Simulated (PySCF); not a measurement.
# C$_{6}$H$_{10}$OSi: excited-state calculation

System: C$_{6}$H$_{10}$OSi.
Method: TDDFT CAM-B3LYP/3-21G, vertical, IEF-PCM chloroform (non-equilibrium linear response), core orbitals frozen in the response (PySCF 2.14.0).

The geometry comes from this level: GFN2-xTB. It belongs to a series of runs on one base structure; here: solvent chloroform; CAM-B3LYP/3-21G; 12 states; aux def2-qzvpp-jkfit.

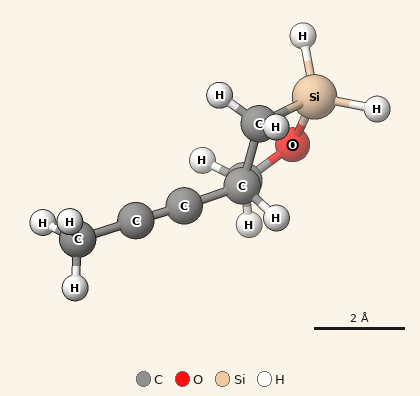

**Figure 1.** The structure as given in the input (ball-and-stick view, seen at a tilt).

### Input file
```
{"job": {"kind": "uv", "xc": "CAM-B3LYP", "basis": "3-21G", "solvent": "chloroform", "nstates": 12, "ntriplets": 0, "tda": false, "scf": {"aux": "def2-qzvpp-jkfit"}}, "charge": 0, "multiplicity": 1}
C      3.544244    -0.585025     0.272962
C      2.190100    -0.290560    -0.144254
C      1.072250    -0.050122    -0.505041
C     -0.290940     0.253028    -0.889546
C     -1.134395    -1.025188    -1.043782
O     -2.498536    -0.687921    -1.008388
Si    -2.840155     0.699280    -0.211662
C     -1.017860     1.130729     0.141755
H      3.949959     0.251937     0.841034
H      4.175401    -0.758497    -0.598388
H      3.554574    -1.476077     0.900422
H     -0.287094     0.773849    -1.854552
H     -0.915172    -1.719263    -0.224043
H     -0.930721    -1.531238    -1.991495
H     -3.509705     1.605435    -1.138786
H     -3.603416     0.415411     0.999333
H     -0.729677     0.825331     1.149005
H     -0.737616     2.175210     0.029007
```

The first line tells a small driver script what to run in PySCF; the rest is the geometry in Å.

Machine: 1 CPU thread, shared host.

Launch command:
```bash
OMP_NUM_THREADS=1 python <driver script> task.json out
```

### Output
```
final grid: 144104 points
cycle   1  E = -595.8517399589  dE =  1.106e+00  |g| = 6.655e-01  |ddm| = 4.364e+00
cycle   2  E = -595.8325186874  dE =  1.922e-02  |g| = 7.884e-01  |ddm| = 2.153e+00
cycle   3  E = -595.9385592103  dE = -1.060e-01  |g| = 5.433e-02  |ddm| = 1.198e+00
cycle   4  E = -595.9391280498  dE = -5.688e-04  |g| = 2.720e-02  |ddm| = 1.156e-01
cycle   5  E = -595.9392969481  dE = -1.689e-04  |g| = 8.944e-03  |ddm| = 3.833e-02
cycle   6  E = -595.9393155178  dE = -1.857e-05  |g| = 1.999e-03  |ddm| = 1.038e-02
cycle   7  E = -595.9393164569  dE = -9.391e-07  |g| = 6.352e-04  |ddm| = 3.301e-03
cycle   8  E = -595.9393165663  dE = -1.094e-07  |g| = 7.403e-05  |ddm| = 9.750e-04
cycle   9  E = -595.9393165683  dE = -1.975e-09  |g| = 2.556e-05  |ddm| = 1.601e-04
cycle  10  E = -595.9393165685  dE = -2.158e-10  |g| = 7.510e-06  |ddm| = 6.558e-05
converged SCF energy = -595.9393165685

Static polarisability (au): isotropic 88.823, principal 67.053 71.224 128.191

Singlet excitations
state   eV       nm        f      main configurations
  1   6.9427    178.6   0.00021   H-1->L+2 0.30, H->L+1 0.22, H->L+3 0.14
  2   7.1977    172.3   0.02856   H->L 0.24, H-1->L+1 0.20, H-1->L+2 0.16
  3   7.2228    171.7   0.00420   H->L+1 0.28, H-1->L 0.17, H->L+2 0.12
  4   7.2899    170.1   0.00316   H-2->L 0.81
  5   7.9559    155.8   0.10269   H->L 0.42, H-3->L 0.29, H->L+2 0.12
  6   8.4365    147.0   0.01202   H-2->L+1 0.56, H-2->L+3 0.18, H-2->L+2 0.09
  7   8.6230    143.8   0.20731   H-1->L 0.54, H-1->L+2 0.15, H-4->L 0.13
  8   9.0396    137.2   0.04478   H->L+3 0.32, H->L+1 0.22, H-3->L+1 0.16
  9   9.1109    136.1   0.07534   H-2->L+2 0.55
 10   9.1842    135.0   0.03463   H-3->L 0.45, H->L 0.16
 11   9.3420    132.7   0.97429   H-1->L+1 0.35, H->L+2 0.23, H-1->L+2 0.10
 12   9.5152    130.3   0.02093   H-4->L 0.54
```

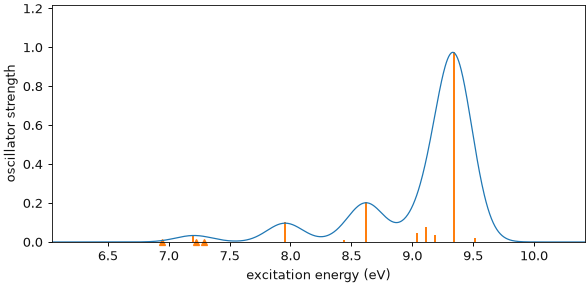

**Figure 2.** Computed excitations as sticks (degenerate states added up, dark ones marked on the axis), with a Gaussian envelope of 0.35 eV full width at half maximum, scaled to the tallest. Of the 12 states the lowest lies at 6.94 eV (f = 0.000); the strongest line is at 9.34 eV, or 133 nm (f = 0.974).

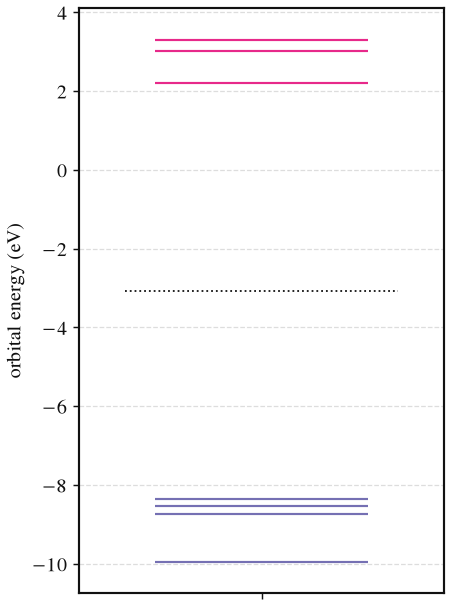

**Figure 3.** Orbital energies near the frontier; the dotted line parts filled from empty levels, and levels within 0.02 eV of each other stand side by side. Highest filled −8.36 eV, lowest empty 2.21 eV, 10.57 eV apart.

### Summary

| quantity | value |
| --- | --- |
| outcome | converged |
| total energy | −595.939317 hartree |
| HOMO | −8.36 eV |
| LUMO | 2.21 eV |
| dipole moment | 2.41 D |
| mean polarisability | 88.82 a.u. |
| lowest excitation | 6.94 eV |
| wall time | 19 s |
| peak memory | 0.78 GiB |

### Remarks

Settings chosen away from the usual ones: solvent chloroform; CAM-B3LYP/3-21G; 12 states; aux def2-qzvpp-jkfit.

Hardware: one thread of Arm Neoverse V1. The machine was shared with other jobs.
